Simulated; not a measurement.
A series of calculations on SiH$_{2}$SCl

### Relaxation

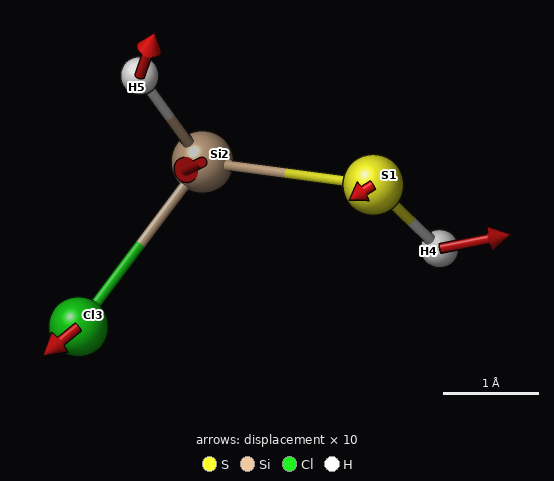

A relaxation of SiH₂SCl (charge −1). The starting structure is drawn; red arrows show the displacements, 10 times their true length. The two geometries are superimposed by the best rigid fit.

The picture is a ball-and-stick view, seen at a tilt.

The run was meant to prepare an end point of a later path (torsion) calculation, from a guessed geometry; whether the relaxed structure still is that end point isn't judged here.

These are results of RKS PBE-D4/def2-SVP, not measurements.

Input
```yaml
crystal:
  periodic: [false, false, false]
  atoms:
    - { symbol: S, position_ang: [-1.40478, -0.53876, 0.06745] }
    - { symbol: Si, position_ang: [0.7879, -0.24043, -0.32835] }
    - { symbol: Cl, position_ang: [1.22851, 1.79558, 0.45948] }
    - { symbol: H, position_ang: [-1.77756, -0.09498, -1.12629] }
    - { symbol: H, position_ang: [1.16593, -0.9214, 0.92772] }
total_charge: -1
basis:
  gaussian: { orbitals: def2-SVP }
hamiltonian:
  xc: pbe
  dispersion: d4
relax:
  f_tol: 0.015
  max_steps: 40
output:
  orbitals: {}
```

Run as
```bash
dft run input.yaml --threads 1 --pin off --max-ram 2048MiB --backend cpu --events-out ev --progress --plain --runs-dir out
```

**What did the optimiser do to the structure, and how much energy did it gain?**

H4 moves most after the best rigid fit: 0.079 Å. By element the largest moves are H 0.079 Å, Si 0.067 Å, Cl 0.051 Å, S 0.032 Å. Some distances before and after: Si2–H5 1.478 → 1.562 Å, S1–Si2 2.248 → 2.287 Å, S1–H4 1.327 → 1.365 Å, Si2–Cl3 2.227 → 2.264 Å. Bond angles that change, for instance: S1–Si2–H5 92.2° → 87.9°, Si2–S1–H4 94.1° → 96.3°. Over 5 geometry steps the energy falls by 9.41 kJ/mol. The largest force component goes from 1.4 to 0.0036 eV/Å. The run took 8.7 s on 1 thread of Arm Neoverse V2 (shared host), peak memory 0.13 GiB.

Limits of the set-up: the basis has no diffuse functions, which an anion needs.

### Relaxation

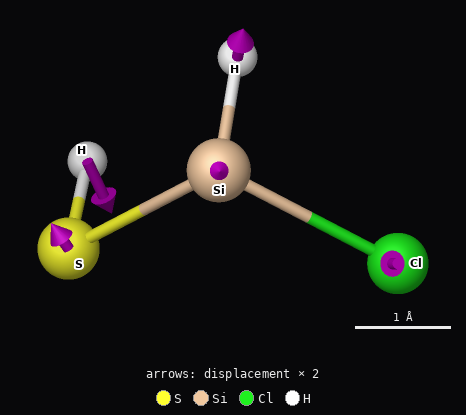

A relaxation of SiH2SCl (charge −1). The starting structure is drawn; purple arrows show the displacements, 2 times their true length. The two geometries are superimposed by the best rigid fit.

The picture is a ball-and-stick view, seen at a tilt.

The run was meant to prepare an end point of a later path (torsion) calculation, from a guessed geometry; whether the relaxed structure still is that end point isn't judged here.

These are results of RKS PBE-D4/def2-SVP, not measurements. (no spin polarisation; force threshold 0.015 eV/Å; at most 40 steps)

Atoms of which element are displaced furthest, and by how much?

Answer. Hydrogen: up to 0.36 Å, against 0.19 Å for chlorine.

Describe the change and its energy.

Answer. The energy falls by 0.158 eV in 6 accepted moves (7 points after the start). The largest force component goes from 1.4 to 0.012 eV/Å. The line search rejected the trial step at point 6 of the run, counted from 0. The atom that moves furthest after the best rigid fit is an H atom (0.36 Å). By element the largest moves are H 0.36 Å, Cl 0.19 Å, S 0.18 Å, Si 0.10 Å. Near-neighbour distances that change, for instance: H–Si 1.478 → 1.562 Å, H–S 1.327 → 1.367 Å, S–Si 2.248 → 2.288 Å, Cl–Si 2.227 → 2.258 Å. Bond angles that change, for instance: Si–S–H 94.1° → 101.4°, S–Si–Cl 104.6° → 101.9°. Among other motions, groups turn about S–Si by about 30°. Cost: 12 s on 1 thread of Arm Neoverse V2, with other jobs on the host, peak memory 0.13 GiB.

Limits of the set-up: the basis has no diffuse functions, which an anion needs.

### Path

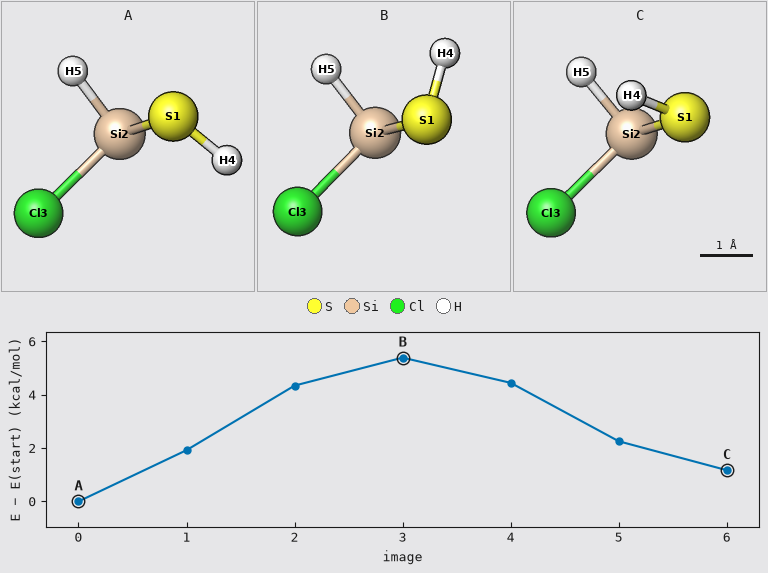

NEB run on SiH$_{2}$SCl (charge −1). Images are numbered from 0 (start) to 6 (end). Frames A to C are images 0, 3, 6. The picture is a ball-and-stick view, seen at a tilt.

These are results of RKS PBE-D4/def2-SVP, not measurements. Run with 5 movable images; climbing image; force threshold 0.03 eV/Å; iteration limit 60; starting path through a guess of the saddle point.

Q: Describe the mechanism and the energy profile.

A: The motion is a rotation about the S1–Si2 bond by about 205°. No bond forms or breaks between the ends. Bond angles that change up to the highest image, for instance: S1–Si2–Cl3 102.8° → 96.1°, S1–Si2–H5 87.9° → 93.4°. The highest point, image 3, lies 5.39 kcal/mol above the start and 4.22 kcal/mol above the end; the end is at +1.17 kcal/mol relative to the start. The band converged in 11 iterations. The largest component of the band force went from 67 to 0.005 eV/Å. The climbing image converged on the top of the path. Its vibrational analysis gives one imaginary mode (194i cm⁻¹), as a transition state must have.

Limits of the set-up: the basis has no diffuse functions, which an anion needs.

Cost: 66 s on 1 thread of Arm Neoverse V2 (shared host), peak memory 0.11 GiB.
